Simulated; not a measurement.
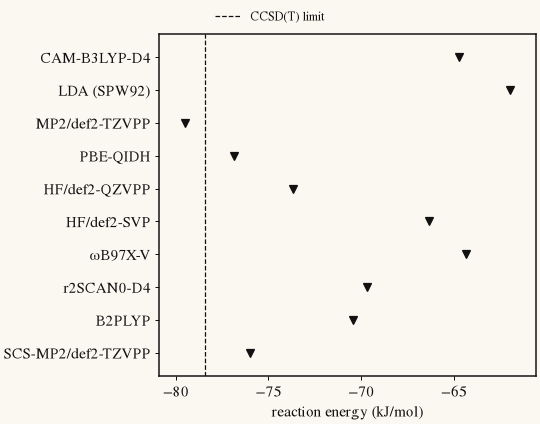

Electronic reaction energy of CH₅ClFNSi (FCN[SiH2]Cl) + H₂ ([H][H]) → CH₆ClNSi (CN[SiH2]Cl) + HF (F) (SMILES in brackets) at several levels (functionals in def2-TZVPP unless a basis is named), isolated molecules at PBE0-D4 triple-zeta geometries, minima by their frequencies, no zero-point or thermal terms. The line is frozen-core CCSD(T) at the basis limit (MP2 extrapolated from triple and quadruple zeta, plus CCSD(T) less MP2 in a smaller set). PBE-QIDH and B2PLYP hold a correlation term that converges slowly with the basis, so part of the distance to the limit is basis error. No dispersion term is added to PBE-QIDH and B2PLYP. The distance of MP2/def2-TZVPP, HF/def2-SVP and SCS-MP2/def2-TZVPP to the limit includes basis error.

### Which level comes closest to the line (CCSD(T) limit), and which misses most?

Closest MP2/def2-TZVPP (−79.5 kJ/mol), against −78.4 kJ/mol; farthest LDA (SPW92) (−62.0 kJ/mol).

### What do zero-point energy and temperature add?

Zero-point change 16.2 kJ/mol; at 298.15 K and 1 bar the CCSD(T) limit plus thermal terms gives an enthalpy of reaction of −63.6 and a free energy of −69.4 kJ/mol (harmonic PBE0-D4 modes, ideal gas).

Note: one conformer of each flexible molecule.
